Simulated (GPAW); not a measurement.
# Eigenchannels: Bi chain with one P atom in line

The transmission of a Bi chain with one P atom in line is taken apart here into eigenchannels, independent ways through the junction (PBE in GPAW, DZP basis). They are numbered by size at each energy, so that one number can stand for different waves at different energies. The atoms stand where they were built, without relaxation. Spin–orbit coupling is left out, which changes the bands of Bi strongly. Both spins are treated alike.

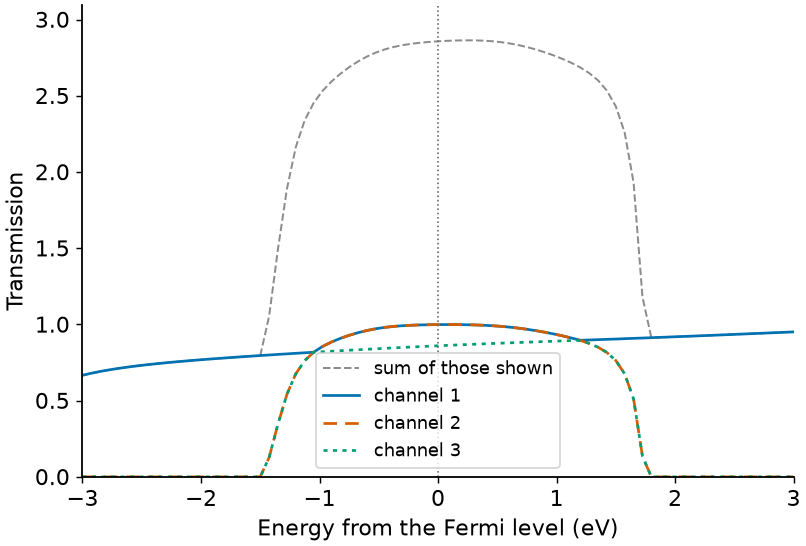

At the Fermi level channel 1, channel 2 and channel 3 pass 1.00, 1.00 and 0.86 of an electron wave for each spin. In this window channel 2 passes more than a tenth only between −1.43 and 1.73 eV. The leads are straight, evenly spaced chains, which a free chain of such atoms needn't be.

Values given without a source come from calculations.

The run (GPAW, transmission, PBE, LCAO, Bi8P, 9 atoms, k-mesh 1×1×3, basis dzp, transverse mesh 1×1) took 34 s on 2 threads of AMD EPYC 7R13 (Zen 3), shared host.
